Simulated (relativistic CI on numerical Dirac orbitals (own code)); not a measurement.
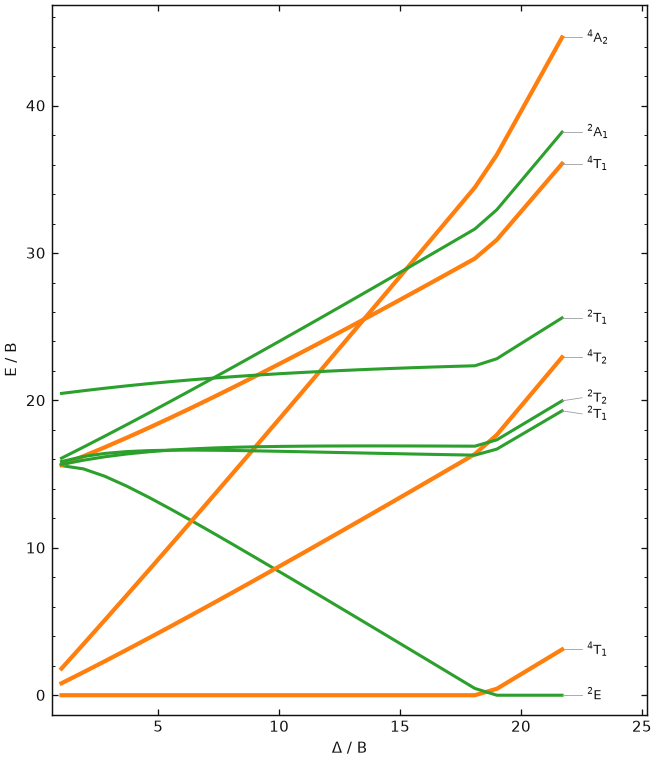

Term energies above the ground term against the cubic field splitting, with B = 330 cm⁻¹, C = 1,240 cm⁻¹. Parametric ligand-field model of a d shell (Racah B and C, crystal field, no spin-orbit coupling), computed by exact diagonalisation. Parity subscripts are left off.

> Which d count and geometry does this diagram belong to?

d³ in a tetrahedral field (d⁷ in an octahedral field gives the same diagram). The ground state changes: ⁴T₁ from Δ/B = 1.00, then ²E from Δ/B = 19.0. This is a change of spin, from S = 1.5 to S = 0.5, between Δ/B = 18.1 and Δ/B = 19.0. At Δ/B = 9.09 the lowest spin-allowed transitions from ⁴T₁ go to ⁴T₂ at 2,610 cm⁻¹ (3840 nm), ⁴A₂ at 5,610 cm⁻¹ (1780 nm) and ⁴T₁ at 7,160 cm⁻¹ (1400 nm).
